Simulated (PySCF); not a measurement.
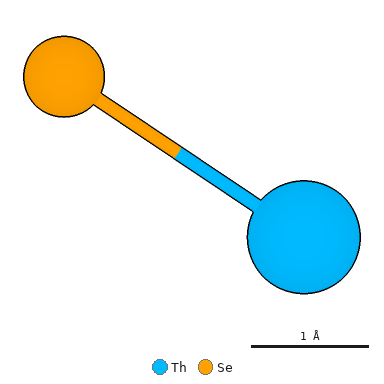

A diatomic species, drawn at its PBE0/ANO-RCC-VDZP bond length. Charge 0, singlet. Program: PySCF 2.14.0; spin-free X2C-1e, Gaussian nucleus.

Give the equilibrium distance, the harmonic wavenumber and the dissociation energy to ground-configuration atoms with CCSD(T)/ANO-RCC-VDZP; HF/ANO-RCC-VDZP; MP2/ANO-RCC-VDZP; PBE/ANO-RCC-VDZP; PBE0/ANO-RCC-VDZP; SCS-MP2/ANO-RCC-VDZP; r2SCAN/ANO-RCC-VDZP; wB97X/ANO-RCC-VDZP.

The species is ThSe.

| level | r_e (Å) | ω_e (cm⁻¹) | D_e (eV) |
| --- | --- | --- | --- |
| CCSD(T)/ANO-RCC-VDZP | 2.523 | 303 | 5.54 |
| HF/ANO-RCC-VDZP | 2.525 | 319 | 3.47 |
| MP2/ANO-RCC-VDZP | 2.498 | 315 | 5.88 |
| PBE/ANO-RCC-VDZP | 2.518 | 300 | 5.88 |
| PBE0/ANO-RCC-VDZP | 2.500 | 314 | 5.61 |
| SCS-MP2/ANO-RCC-VDZP | 2.508 | 313 | 5.62 |
| r2SCAN/ANO-RCC-VDZP | 2.512 | 308 | 5.42 |
| wB97X/ANO-RCC-VDZP | 2.494 | 323 | 5.59 |

The run warned: spin symmetry breaks on the stretched side.
